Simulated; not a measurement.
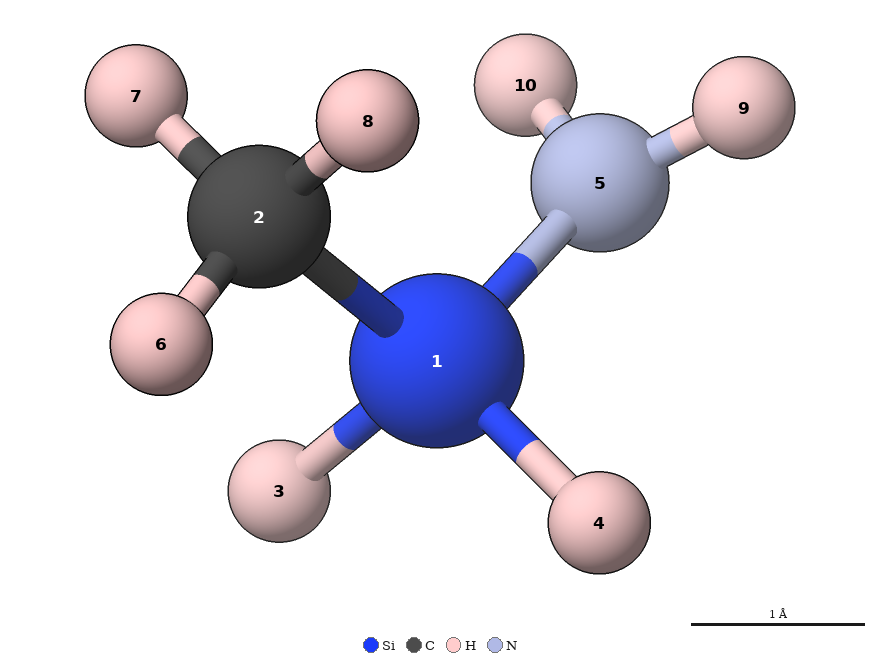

The geometry was computed by an optimisation with PBE0-D4/def2-TZVP.

Give the bond lengths.

| bond | length (Å) |
| --- | --- |
| Si1–C2 | 1.871 |
| Si1–H3 | 1.489 |
| Si1–H4 | 1.489 |
| Si1–N5 | 1.720 |
| C2–H6 | 1.094 |
| C2–H7 | 1.093 |
| C2–H8 | 1.093 |
| N5–H9 | 1.007 |
| N5–H10 | 1.007 |

Time and hardware: the PBE0-D4/def2-TZVP relaxation behind this (10 atoms in its input) took 2.9 s (wall time) on 8 threads of Arm Neoverse V1. The host was shared with other jobs. The program was a development build.
